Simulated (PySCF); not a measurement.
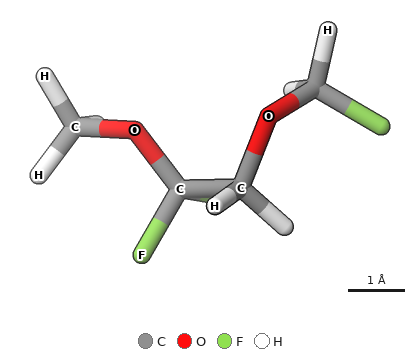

Fig. 1: The structure as given in the input (stick view, seen at a tilt).

## C₄H₇F₃O₂: excited-state calculation

The run: excited-state calculation of C₄H₇F₃O₂, SMILES COC(F)(F)COCF. Method and program: TDDFT PBE0/def2-SVPD, vertical, gas phase, core orbitals frozen in the response (PySCF 2.14.0).

The geometry comes from this level: GFN2-xTB.

## Input
```
{"job": {"kind": "uv", "xc": "PBE0", "basis": "def2-SVPD", "nstates": 6, "ntriplets": 2}, "charge": 0, "multiplicity": 1}
C     -2.313514     0.716526     0.667020
O     -1.056716     0.035975     0.748919
C     -0.583328    -0.460655    -0.394144
F     -0.443818     0.521448    -1.349384
F     -1.466531    -1.328322    -0.987895
C      0.746916    -1.204265    -0.180703
O      1.591403    -0.572094     0.749430
C      2.211986     0.573020     0.310497
F      3.143241     0.278334    -0.657125
H     -2.238865     1.584700     0.008983
H     -3.090345     0.041500     0.303125
H     -2.532233     1.031302     1.683316
H      0.509228    -2.181595     0.243493
H      1.231694    -1.329734    -1.156641
H      2.752938     0.993321     1.164163
H      1.530346     1.309482    -0.137793
```

The first line tells a small driver script what to run in PySCF; the rest is the geometry in Å.

Run on 1 CPU thread, shared host.

Launch command:
```bash
OMP_NUM_THREADS=1 python <driver script> task.json out
```

## Log
```
coarse grid: 14120 points
cycle   1  E = -605.2959063912  dE =  1.254e+00  |g| = 9.997e-01  |ddm| = 5.257e+00
cycle   2  E = -605.1121639858  dE =  1.837e-01  |g| = 1.461e+00  |ddm| = 2.660e+00
cycle   3  E = -605.4699869020  dE = -3.578e-01  |g| = 6.015e-02  |ddm| = 1.618e+00
cycle   4  E = -605.4704409649  dE = -4.541e-04  |g| = 3.560e-02  |ddm| = 1.206e-01
cycle   5  E = -605.4706556316  dE = -2.147e-04  |g| = 1.110e-02  |ddm| = 4.795e-02
cycle   6  E = -605.4706756611  dE = -2.003e-05  |g| = 2.753e-03  |ddm| = 1.455e-02
cycle   7  E = -605.4706771727  dE = -1.512e-06  |g| = 3.972e-04  |ddm| = 3.439e-03
final grid: 139664 points
cycle   8  E = -605.5643011381  dE = -4.946e-05  |g| = 1.230e-02  |ddm| = 1.128e-01
cycle   9  E = -605.5642768481  dE =  2.429e-05  |g| = 1.717e-02  |ddm| = 3.276e-02
cycle  10  E = -605.5643295075  dE = -5.266e-05  |g| = 1.254e-03  |ddm| = 1.850e-02
cycle  11  E = -605.5643298507  dE = -3.432e-07  |g| = 3.358e-04  |ddm| = 1.908e-03
cycle  12  E = -605.5643298680  dE = -1.727e-08  |g| = 1.470e-04  |ddm| = 4.189e-04
cycle  13  E = -605.5643298713  dE = -3.365e-09  |g| = 2.658e-05  |ddm| = 1.395e-04
cycle  14  E = -605.5643298715  dE = -1.319e-10  |g| = 7.135e-06  |ddm| = 4.645e-05
```

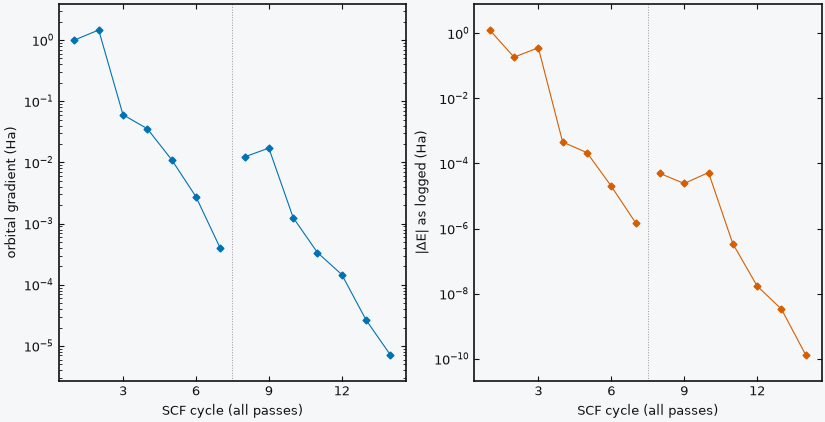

Fig. 2: Convergence of the self-consistent field: orbital gradient and size of the energy change against the SCF cycle. The dotted line marks the change from a coarse to the final integration grid. The first 7 cycles use a coarse grid, the final grid takes over at cycle 8, and the field converges after 14 cycles in all.

```
converged SCF energy = -605.5643298715

Static polarisability (au): isotropic 61.117, principal 54.265 60.652 68.433

Singlet excitations
state   eV       nm        f      main configurations
  1   8.2911    149.5   0.00775   H->L 0.73, H->L+1 0.25
  2   8.6547    143.3   0.00707   H->L+1 0.48, H-1->L 0.21, H->L 0.18
  3   8.7775    141.3   0.00949   H-1->L 0.70, H->L+1 0.10
  4   8.9919    137.9   0.01521   H->L+2 0.74, H->L+3 0.13
  5   9.0551    136.9   0.00769   H-2->L 0.44, H-1->L+1 0.30, H-2->L+1 0.12
  6   9.1820    135.0   0.01332   H->L+3 0.39, H-1->L+1 0.24, H->L+2 0.14

Triplet excitations (Tamm-Dancoff, eV): 8.1282 8.4092
```

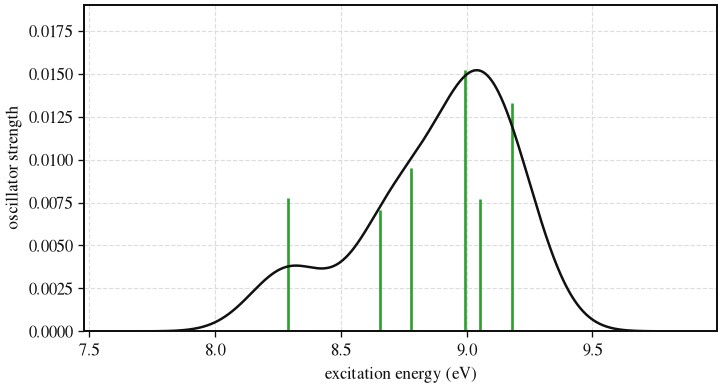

Fig. 3: Computed excitations as sticks (degenerate states added up, dark ones marked on the axis), with a Gaussian envelope of 0.35 eV full width at half maximum, scaled to the tallest. Of the 6 states the lowest lies at 8.29 eV (f = 0.008); the strongest line is at 8.99 eV, or 138 nm (f = 0.015).

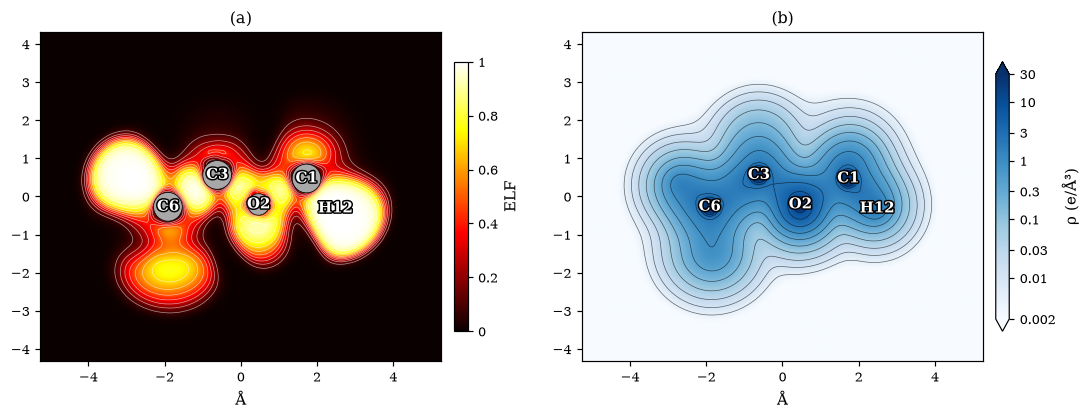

Fig. 4: (a) electron localisation function; (b) total electron density on the plane of atoms C1, O2 and C3. Grey discs, where drawn, cover atomic cores.

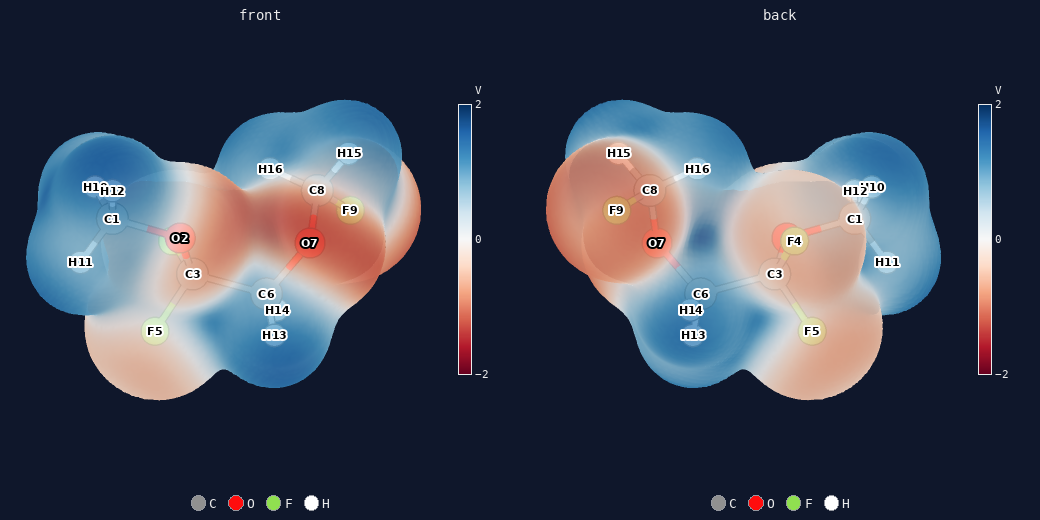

Fig. 5: The molecular electrostatic potential painted on the density surface at 0.004 e/bohr³, seen at a tilt and from behind; the colour scale runs from red (negative) to blue (positive). Its dipole moment is 2.37 D.

## Summary

| quantity | value |
| --- | --- |
| outcome | converged |
| total energy | −605.564330 hartree |
| HOMO | −8.76 eV |
| LUMO | 0.62 eV |
| dipole moment | 2.37 D |
| mean polarisability | 61.12 a.u. |
| lowest singlet excitation | 8.29 eV |
| wall time | 62 s |
| peak memory | 1 GiB |

Hardware: one thread of Arm Neoverse V1. The machine was shared with other jobs.
